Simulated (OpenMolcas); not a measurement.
## Run report: Ti²⁺ complex, multiconfigurational calculation

Ti²⁺ with 6 ligands (F; octahedron, 2.17 Å), neutralised by 6 outer point charges of +0.67 e, whose field is part of the energies. Computed at this level: state-averaged SS-CASPT2, IPEA shift 0.25, imaginary shift 0.1 hartree, closed shells 3s 3p of the metal and the valence shells of the ligands correlated, active space 2 electrons in the shell 3d, basis ANO-RCC-VTZP on the metal and ANO-RCC-VDZP on the ligands, DKH2 scalar Hamiltonian, spin-orbit coupling by RASSI with atomic mean-field integrals (OpenMolcas).

Input:
```
&GATEWAY
Coord
7

Ti 0.0 0.0 0.0
F 2.170000 0.000000 0.000000
F 0.000000 2.170000 0.000000
F -2.170000 0.000000 0.000000
F 0.000000 -2.170000 0.000000
F 0.000000 0.000000 2.170000
F 0.000000 0.000000 -2.170000
Basis=Ti.ANO-RCC-VTZP,F.ANO-RCC-VDZP
Group=XYZ
NoMove
AngMom=0.0 0.0 0.0
AMFI
RICD
XField
3 Angstrom 0
5.370000 0.000000 0.000000 0.666667
0.000000 5.370000 0.000000 0.666667
0.000000 0.000000 5.370000 0.666667
&SEWARD
&RASSCF
FileOrb=start.orb
Symmetry=1
Spin=3
nActEl=2 0 0
Inactive=18 21
Ras2=5 0
CIRoot=10 10 1
SDav=10
CIMx=300
Iter=150 100
PrWF=0.3
OrbListing=Nothing
MaxOrb=1
LevShft=1.0
>>> COPY $Project.JobIph JOB001
&RASSCF
FileOrb=start.orb
Symmetry=1
Spin=1
nActEl=2 0 0
Inactive=18 21
Ras2=5 0
CIRoot=15 15 1
SDav=15
CIMx=300
Iter=150 100
PrWF=0.3
OrbListing=Nothing
MaxOrb=0
LevShft=1.0
>>> COPY $Project.JobIph JOB002
&RASSI
NrOfJobIphs=2 10 15
1 2 3 4 5 6 7 8 9 10
1 2 3 4 5 6 7 8 9 10 11 12 13 14 15
IphNames
JOB001
JOB002
EJob
SpinOrbit
DIPRint=1.0
SOCoupling=1000.0
Subsets=2
Property=9
'ANGMOM' 1 'ANGMOM' 2 'ANGMOM' 3 'MLTPL  1' 1 'MLTPL  1' 2 'MLTPL  1' 3
'AMFI' 1 'AMFI' 2 'AMFI' 3
SOProperty=3
'ANGMOM' 1 'ANGMOM' 2 'ANGMOM' 3
>>> COPY JOB001 $Project.JobIph
&CASPT2
Multistate=10 1 2 3 4 5 6 7 8 9 10
NoMult
Frozen=5 6
IPEA=0.25
Imaginary=0.1
MaxIter=60
WThr=0.0 0.3 0.05
PrWF=0.5
NoMix
>>> COPY JOB002 $Project.JobIph
&CASPT2
Multistate=15 1 2 3 4 5 6 7 8 9 10 11 12 13 14 15
NoMult
Frozen=5 6
IPEA=0.25
Imaginary=0.1
MaxIter=60
WThr=0.0 0.3 0.05
PrWF=0.5
NoMix
```

The file start.orb holds starting orbitals from an earlier step. A driver script formed the levels outside the program, from RASSI's spin-orbit matrix and the CASPT2 energies (for multi-state variants, the effective Hamiltonian), averaged over the components of each term or state. The log and the time are those of the CASPT2 step.

Command:
```bash
OMP_NUM_THREADS=1 MOLCAS_MEM=2457 MOLCAS_PROJECT=a pymolcas a.inp > a.log  # once for each step of the input, in one work folder
```

The program's output (extracts):
```
--- CASPT2 ---
Orbital specifications:
      -----------------------

      Symmetry species                           1   2
                                                ag  au
      Frozen orbitals                            5   6
      Inactive orbitals                         13  15
      Active orbitals                            5   0
      Secondary orbitals                        49  50
      Deleted orbitals                           0   0
      Number of basis functions                 72  71
Type of calculation                        SS-CASPT2
      Fock operator                              state-specific
      IPEA shift                                 0.25
      Real shift                                 0.00
      Imaginary shift                            0.10
      The input orbitals will be transformed to quasi-canonical
Reference energy:       -1451.2939750884
      E2 (Non-variational):      -1.6508851157
      Shift correction:          -0.0012117764
      E2 (Variational):          -1.6520968921
      Total energy:           -1452.9460719805
      Residual norm:              0.0000002435
      Reference weight:           0.71372
      Contributions to the CASPT2 correlation energy
      Active & Virtual Only:         -0.0066510311
      One Inactive Excited:          -0.1186490180
      Two Inactive Excited:          -1.5255850667
Reference energy:       -1451.2939750882
      E2 (Non-variational):      -1.6505780800
      Shift correction:          -0.0012099134
      E2 (Variational):          -1.6517879934
      Total energy:           -1452.9457630816
      Residual norm:              0.0000002403
      Reference weight:           0.71382
      Contributions to the CASPT2 correlation energy
      Active & Virtual Only:         -0.0066438591
      One Inactive Excited:          -0.1183497421
      Two Inactive Excited:          -1.5255844788
::    CASPT2 Root  1     Total energy:  -1452.94607198
::    CASPT2 Root  2     Total energy:  -1452.94576308
::    CASPT2 Root  3     Total energy:  -1452.94576774
::    CASPT2 Root  4     Total energy:  -1452.90360118
::    CASPT2 Root  5     Total energy:  -1452.90336622
::    CASPT2 Root  6     Total energy:  -1452.90346587
::    CASPT2 Root  7     Total energy:  -1452.85604055
::    CASPT2 Root  8     Total energy:  -1452.86182923
::    CASPT2 Root  9     Total energy:  -1452.86180801
::    CASPT2 Root 10     Total energy:  -1452.86170789
--- CASPT2 ---
Orbital specifications:
      -----------------------

      Symmetry species                           1   2
                                                ag  au
      Frozen orbitals                            5   6
      Inactive orbitals                         13  15
      Active orbitals                            5   0
      Secondary orbitals                        49  50
      Deleted orbitals                           0   0
      Number of basis functions                 72  71
Type of calculation                        SS-CASPT2
      Fock operator                              state-specific
      IPEA shift                                 0.25
      Real shift                                 0.00
      Imaginary shift                            0.10
      The input orbitals will be transformed to quasi-canonical
Reference energy:       -1451.2393479884
      E2 (Non-variational):      -1.6647039084
      Shift correction:          -0.0012743660
      E2 (Variational):          -1.6659782745
      Total energy:           -1452.9053262629
      Residual norm:              0.0000001886
      Reference weight:           0.71031
      Contributions to the CASPT2 correlation energy
      Active & Virtual Only:         -0.0146539164
      One Inactive Excited:          -0.1198731002
      Two Inactive Excited:          -1.5301768918
Reference energy:       -1451.2393479881
      E2 (Non-variational):      -1.6647101650
      Shift correction:          -0.0012742173
      E2 (Variational):          -1.6659843824
      Total energy:           -1452.9053323705
      Residual norm:              0.0000001878
      Reference weight:           0.71031
      Contributions to the CASPT2 correlation energy
      Active & Virtual Only:         -0.0146530212
      One Inactive Excited:          -0.1198801656
      Two Inactive Excited:          -1.5301769783
::    CASPT2 Root  1     Total energy:  -1452.90532626
::    CASPT2 Root  2     Total energy:  -1452.90533237
::    CASPT2 Root  3     Total energy:  -1452.90533495
::    CASPT2 Root  4     Total energy:  -1452.90207092
::    CASPT2 Root  5     Total energy:  -1452.90203625
::    CASPT2 Root  6     Total energy:  -1452.85340221
::    CASPT2 Root  7     Total energy:  -1452.85340164
::    CASPT2 Root  8     Total energy:  -1452.85335238
::    CASPT2 Root  9     Total energy:  -1452.86229288
::    CASPT2 Root 10     Total energy:  -1452.84148198
::    CASPT2 Root 11     Total energy:  -1452.84160627
::    CASPT2 Root 12     Total energy:  -1452.84148700
::    CASPT2 Root 13     Total energy:  -1452.80600119
::    CASPT2 Root 14     Total energy:  -1452.80602602
::    CASPT2 Root 15     Total energy:  -1452.74587662
```

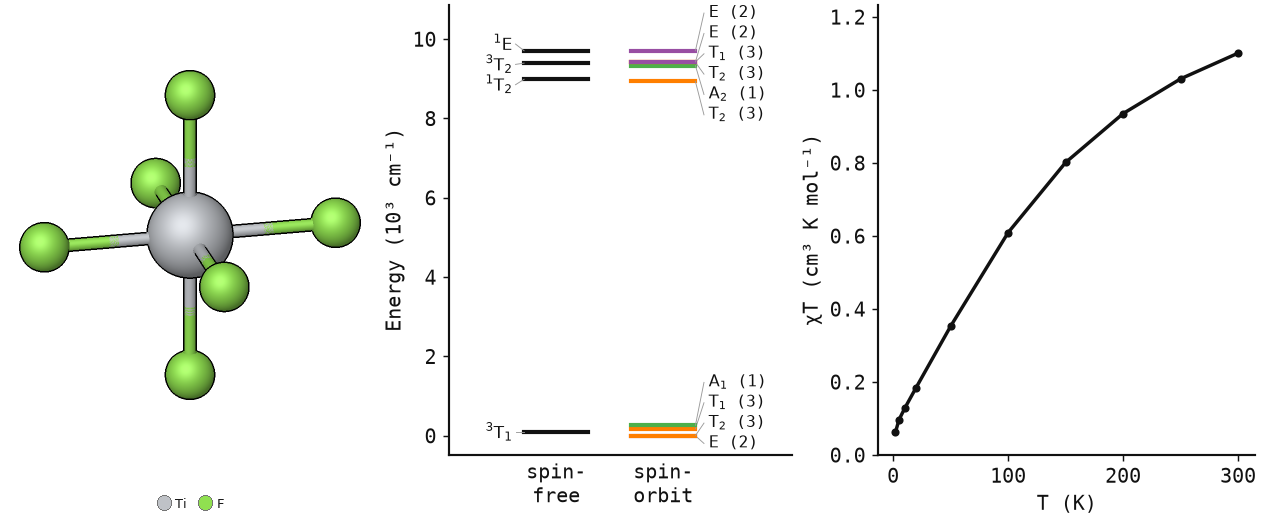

**Figure 1.** Ti²⁺ (3d²) with 6 ligands, F⁻, at 2.17 Å (arrangement: octahedron, Oh), neutralised by outer point charges of +0.67 e, and its levels and susceptibility. Labels give the representation in O, Td, D4 or D3 as the site allows (double group for half-integer spin) where it could be assigned and, in brackets, the degeneracy; spin-free states, where drawn, share the zero of the spin-orbit levels. Powder susceptibility by Van Vleck's formula. The ground level is E, doubly degenerate, 100 % from states of spin multiplicity 3. Its principal g values are all close to zero. The next level lies at 3.2 cm⁻¹ (T₂). The lowest spin-free state is ³T₁, from the free-ion F term; of the same spin there follows at 9,300 cm⁻¹ (³T₂) above it. χT is 0.0624 cm³ K mol⁻¹ at 2 K and 1.10 at 300 K, an effective moment of 2.97 μB.

Results in brief:

- outcome: converged
- energy of the lowest spin-free term: −1452.94587 hartree
- energy of the lowest spin-orbit level: −1452.94629 hartree
- CASPT2 correlation energy: −1.6519 hartree
- largest spread among components of a term: 67.8 cm⁻¹
- lowest reference weight: 0.703
- hardware: 1 thread of Intel Xeon (Granite Rapids), 128 GiB of memory available, shared host
- wall time: 82 s
- peak memory: 0.2 GiB

Remarks:

The components of ³T1, which symmetry makes degenerate, are split by 68 cm⁻¹ in CASPT2, and those of 1 more by over 50 cm⁻¹. This is an artefact; the levels of such states rest on averages and are uncertain by about as much. Limits: distances are set from ionic radii, not optimised.
